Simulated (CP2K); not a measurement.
# doublet CH3NS+: levels of theory compared

We compute a comparison of 3 runs (UB3LYP/6-31G*, GFN2-xTB, GFN1-xTB) of doublet CH3NS+. 

The calculation is run with CP2K 2026.2.

5 further runs of the same task are left out: 5 that didn't finish.

## (1) The structure to begin with

The species is CH3NS+ (6 atoms), meant as a doublet with charge +1. As SMILES of the parent species, `NC=S`. The shape is that of a PBE0-D4/def2-TZVP optimisation. That shape belongs to the parent species and isn't relaxed for this state.

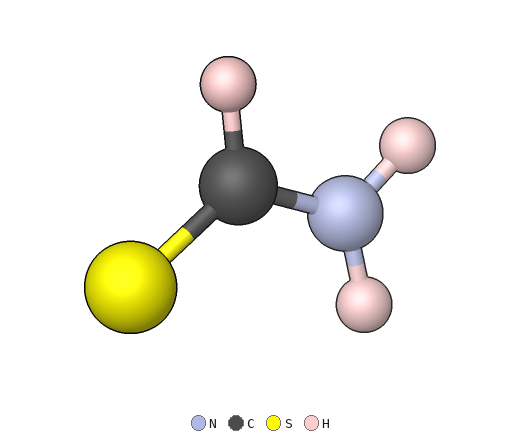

Viewed from a chosen angle; nitrogen light blue, carbon dark grey, sulfur yellow, hydrogen pink.

## (2) The energy at UB3LYP/6-31G(d) (spherical functions) (run 1)

molecule.inp

```
&GLOBAL
    PROJECT_NAME molecule
    RUN_TYPE ENERGY
    PRINT_LEVEL MEDIUM
&END GLOBAL
&FORCE_EVAL
    METHOD QS
    &DFT
        BASIS_SET_FILE_NAME ./6_31gs.basis
        POTENTIAL_FILE_NAME POTENTIAL
        CHARGE 1
        MULTIPLICITY 2
        UNRESTRICTED_KOHN_SHAM T
        &QS
            METHOD GAPW
            EPS_DEFAULT 1.0E-10
        &END QS
        &MGRID
            CUTOFF 280
            REL_CUTOFF 50
            NGRIDS 4
        &END MGRID
        &POISSON
            PERIODIC NONE
            POISSON_SOLVER MULTIPOLE
        &END POISSON
        &SCF
            SCF_GUESS ATOMIC
            EPS_SCF 1.0E-06
            MAX_SCF 40
            &OT
                MINIMIZER DIIS
                PRECONDITIONER FULL_ALL
            &END OT
            &OUTER_SCF
                EPS_SCF 1.0E-06
                MAX_SCF 10
            &END OUTER_SCF
        &END SCF
        &XC
            &XC_FUNCTIONAL
                &HYB_GGA_XC_B3LYP
                &END HYB_GGA_XC_B3LYP
            &END XC_FUNCTIONAL
            &HF
                FRACTION 0.2
                &SCREENING
                    EPS_SCHWARZ 1.0E-10
                &END SCREENING
                &MEMORY
                    MAX_MEMORY 1050
                &END MEMORY
            &END HF
        &END XC
        &PRINT
            &MOMENTS
                PERIODIC F
                REFERENCE COM
                MAX_MOMENT 1
            &END MOMENTS
            &MO_CUBES
                NLUMO 3
                NHOMO -1
                WRITE_CUBE F
            &END MO_CUBES
            &LOWDIN ON
            &END LOWDIN
            &HIRSHFELD OFF
            &END HIRSHFELD
        &END PRINT
    &END DFT
    &SUBSYS
        &CELL
            ABC 9.8 9.2 8.3
            PERIODIC NONE
        &END CELL
        &COORD
            UNIT bohr
            N     -1.2024327    -0.0916895    -0.6677914
            C      0.9696374     0.2665837     0.5616266
            S      2.9658118    -1.9283710     1.3897802
            H     -1.7119974    -1.8593015    -1.1574573
            H     -2.3431659     1.3584107    -1.1180565
            H      1.3221469     2.2543488     0.9919172
        &END COORD
        &TOPOLOGY
            &CENTER_COORDINATES
            &END CENTER_COORDINATES
        &END TOPOLOGY
        &KIND N
            BASIS_SET 6-31Gs
            POTENTIAL ALL
            LEBEDEV_GRID 194
            RADIAL_GRID 100
        &END KIND
        &KIND C
            BASIS_SET 6-31Gs
            POTENTIAL ALL
            LEBEDEV_GRID 194
            RADIAL_GRID 100
        &END KIND
        &KIND S
            BASIS_SET 6-31Gs
            POTENTIAL ALL
            LEBEDEV_GRID 194
            RADIAL_GRID 100
        &END KIND
        &KIND H
            BASIS_SET 6-31Gs
            POTENTIAL ALL
            LEBEDEV_GRID 194
            RADIAL_GRID 100
        &END KIND
    &END SUBSYS
&END FORCE_EVAL
```

Started as:

```
$ OMP_NUM_THREADS=1 cp2k.psmp -i molecule.inp -o molecule.out
```

Log:

```text
CP2K| version string:                                       CP2K version 2026.2
[...]
 GLOBAL| Method name                                                        CP2K
[...]
 GLOBAL| Run type                                                         ENERGY
[...]
 DFT| Spin unrestricted (spin-polarized) Kohn-Sham calculation               UKS
 DFT| Multiplicity                                                             2
[...]
 DFT| Charge                                                                   1
[...]
 FUNCTIONAL| HYB_GGA_XC_B3LYP:
[...]
 QS| Method:                                                                GAPW
[...]
 QS| Density cutoff [a.u.]:                                                140.0
[...]
 QS| Relative density cutoff [a.u.]:                                        25.0
[...]
                             - Atoms:                                          6
[...]
                             - Spherical basis functions:                     52
[...]
 Number of electrons:                                                         16
[...]
     1 OT DIIS     0.15E+00    4.5     0.28104925      -461.5793946650 -4.62E+02
[...]
    17 OT DIIS     0.15E+00    2.0     0.00000076      -492.5286159445 -5.00E-10
  *** SCF run converged in    17 steps ***
[...]
  Overlap energy of the core charge distribution:               0.00000225848713
  Self energy of the core charge distribution:               -253.08723736768403
  Core Hamiltonian energy:                                   -241.65112852138697
  Hartree energy:                                              66.60697891844218
  Exchange-correlation energy:                                 -6.54975635869213
  Hartree-Fock Exchange energy:                                -7.52286096270493
[...]
                     Mulliken Population Analysis
 #  Atom  Element  Kind  Atomic population (alpha,beta) Net charge  Spin moment
       1     N        1         3.796435     3.797755    -0.594190    -0.001320
       2     C        2         2.992567     3.027720    -0.020287    -0.035153
       3     S        3         8.267317     7.279478     0.453205     0.987839
       4     H        4         0.291091     0.288028     0.420882     0.003063
       5     H        4         0.284295     0.280611     0.435094     0.003684
       6     H        4         0.368294     0.326408     0.305297     0.041886
 # Total charge and spin       16.000000    15.000000     1.000000     1.000000
[...]
  Dipole moment [Debye]
    X= -0.2621150E+01 Y=  0.1637820E+01 Z= -0.1242174E+01  Total=      3.3310473
[...]
 WARNING : did not converge in ot_eigensolver
 number of iterations          299  exceeded maximum
 current gradient / target gradient   1.1265714549502883E-005  /    1.0000000000000001E-005
[...]
 HOMO - LUMO gap [eV] :    2.517644
 ENERGY| Total FORCE_EVAL ( QS ) energy [hartree]           -492.528615944547596
[...]
```

Wall time 2.1 min (1 thread of Arm Neoverse V1, shared host); peak memory 0.58 GiB.

## (3) A single-point energy at GFN2-xTB (run 2)

molecule.xyz

```xyz
6

N     -0.636300    -0.048520    -0.353380
C      0.513110     0.141070     0.297200
S      1.569440    -1.020450     0.735440
H     -0.905950    -0.983900    -0.612500
H     -1.239950     0.718840    -0.591650
H      0.699650     1.192950     0.524900
```

qs.inp

```
&GLOBAL
    PROJECT_NAME qs
    RUN_TYPE ENERGY
    PRINT_LEVEL MEDIUM
&END GLOBAL

&FORCE_EVAL
    METHOD QUICKSTEP
    &DFT
        CHARGE 1
        MULTIPLICITY 2
        UNRESTRICTED_KOHN_SHAM T
        &QS
            METHOD XTB
            EPS_DEFAULT 1.0E-10
            &XTB
                GFN_TYPE TBLITE
                &TBLITE
                    METHOD GFN2
                &END TBLITE
                CHECK_ATOMIC_CHARGES F
            &END XTB
        &END QS
        &POISSON
            PERIODIC NONE
            POISSON_SOLVER ANALYTIC
        &END POISSON
        &SCF
            SCF_GUESS ATOMIC
            EPS_SCF 1.0E-07
            MAX_SCF 150
            ADDED_MOS 4
            &DIAGONALIZATION
                ALGORITHM STANDARD
            &END DIAGONALIZATION
            &MIXING
                METHOD DIRECT_P_MIXING
                ALPHA 0.4
            &END MIXING
            &SMEAR ON
                METHOD FERMI_DIRAC
                ELECTRONIC_TEMPERATURE [K] 300
                FIXED_MAGNETIC_MOMENT 1.0
            &END SMEAR
        &END SCF
        &PRINT
            &MOMENTS
                PERIODIC F
                REFERENCE COM
                MAX_MOMENT 1
            &END MOMENTS
            &MO ON
                ENERGIES T
                OCCUPATION_NUMBERS T
                NDIGITS 6
                &EACH
                    QS_SCF 0
                &END EACH
                ADD_LAST NUMERIC
            &END MO
            &HIRSHFELD OFF
            &END HIRSHFELD
        &END PRINT
    &END DFT
    &SUBSYS
        &CELL
            ABC 18.8 18.2 17.3
            PERIODIC NONE
        &END CELL
        &TOPOLOGY
            COORD_FILE_NAME molecule.xyz
            COORD_FILE_FORMAT XYZ
            &CENTER_COORDINATES
            &END CENTER_COORDINATES
        &END TOPOLOGY
    &END SUBSYS
&END FORCE_EVAL
```

Started as:

```
$ OMP_NUM_THREADS=1 cp2k.psmp -i qs.inp -o qs.out
```

Log:

```text
CP2K| version string:                                       CP2K version 2026.2
[...]
 GLOBAL| Method name                                                        CP2K
[...]
 GLOBAL| Run type                                                         ENERGY
[...]
                             - Atoms:                                          6
[...]
                             - Spherical basis functions:                     20
[...]
 Number of electrons:                                                          9
[...]
  *** SCF run converged in    17 steps ***
[...]
  Fermi energy:                                                -0.57896760297252
[...]
 TB_DIPOLE| Moment [Debye]         -2.13371117       1.25118920      -1.01630692
 TB_DIPOLE| Derivative [a.u.]       0.00000000       0.00000000       0.00000000
[...]
 ENERGY| Total FORCE_EVAL ( QS ) energy [hartree]             -9.328671753710660
[...]
```

Run time: 0.32 s. Hardware: 1 thread of Arm Neoverse V1, shared host.

## (4) The energy at GFN1-xTB (run 3)

gas.inp

```
&GLOBAL
 PROJECT gas
 RUN_TYPE ENERGY
 PRINT_LEVEL MEDIUM
&END GLOBAL

&FORCE_EVAL
 METHOD Quickstep
 &DFT
  CHARGE 1
  MULTIPLICITY 2
  UKS T
  &QS
   METHOD XTB
   EPS_DEFAULT 1.0E-10
   &XTB
    GFN_TYPE TBLITE
    &TBLITE
     METHOD GFN1
    &END TBLITE
    CHECK_ATOMIC_CHARGES F
   &END XTB
  &END QS
  &POISSON
   PERIODIC NONE
   POISSON_SOLVER ANALYTIC
  &END POISSON
  &SCF
   SCF_GUESS ATOMIC
   EPS_SCF 1.0E-06
   MAX_SCF 150
   ADDED_MOS 8
   &DIAGONALIZATION
    ALGORITHM STANDARD
   &END DIAGONALIZATION
   &MIXING
    METHOD DIRECT_P_MIXING
    ALPHA 0.4
   &END MIXING
   &SMEAR ON
    METHOD FERMI_DIRAC
    ELECTRONIC_TEMPERATURE [K] 300
    FIXED_MAGNETIC_MOMENT 1.0
   &END SMEAR
  &END SCF
  &PRINT
   &MOMENTS
    PERIODIC F
    REFERENCE COM
    MAX_MOMENT 1
   &END MOMENTS
   &MO ON
    ENERGIES T
    OCCUPATION_NUMBERS T
    NDIGITS 6
    &EACH
     QS_SCF 0
    &END EACH
    ADD_LAST NUMERIC
   &END MO
   &HIRSHFELD OFF
   &END HIRSHFELD
  &END PRINT
 &END DFT
 &SUBSYS
  &CELL
   ABC 10.8 10.2 9.3
   PERIODIC NONE
  &END CELL
  &COORD
   N     -0.636300    -0.048520    -0.353380
   C      0.513110     0.141070     0.297200
   S      1.569440    -1.020450     0.735440
   H     -0.905950    -0.983900    -0.612500
   H     -1.239950     0.718840    -0.591650
   H      0.699650     1.192950     0.524900
  &END COORD
  &TOPOLOGY
   &CENTER_COORDINATES
   &END CENTER_COORDINATES
  &END TOPOLOGY
 &END SUBSYS
&END FORCE_EVAL
```

Started as:

```
$ OMP_NUM_THREADS=1 cp2k.psmp -i gas.inp > gas.out 2>&1
```

Log:

```text
CP2K| version string:                                       CP2K version 2026.2
[...]
 GLOBAL| Method name                                                        CP2K
[...]
 GLOBAL| Run type                                                         ENERGY
[...]
                             - Atoms:                                          6
[...]
                             - Spherical basis functions:                     23
[...]
 Number of electrons:                                                          9
[...]
  *** SCF run converged in    16 steps ***
[...]
  Fermi energy:                                                -0.65140636290596
[...]
 TB_DIPOLE| Moment [Debye]         -3.31206060       2.33055752      -1.53108055
 TB_DIPOLE| Derivative [a.u.]       0.00000000       0.00000000       0.00000000
[...]
 ENERGY| Total FORCE_EVAL ( QS ) energy [hartree]            -10.069812327076118
[...]
```

Wall time 0.3 s (1 thread of Arm Neoverse V1, shared host).

## (5) Overview of the runs

| run | level | scheme | SCF convergence threshold | energy (Eh) | HOMO energy (eV) | LUMO energy (eV) | wall time |
| --- | --- | --- | --- | --- | --- | --- | --- |
| 1 | UB3LYP/6-31G* (spherical functions) | GAPW | 1e-06 | -492.528616 | -13.79 | -11.27 | 2.1 min |
| 2 | GFN2-xTB | – | 1e-07 | -9.328672 | -16.93 | -16.64 | 0.32 s |
| 3 | GFN1-xTB | – | 1e-06 | -10.069812 | -19.15 | -18.71 | 0.3 s |

## (6) Outcome

| quantity | value |
| --- | --- |
| run 3: total energy | -10.06981 Eh |
| run 3: HOMO energy (highest over α and β) | -19.15 eV |
| run 3: LUMO energy (lowest over α and β) | -18.71 eV |
| run 3: dispersion energy | -3.85 kJ/mol |

**Reading.** Force-field and semi-empirical energies have zeros of their own, so their totals don't compare. All runs together took 2.1 min, the longest 2.1 min.
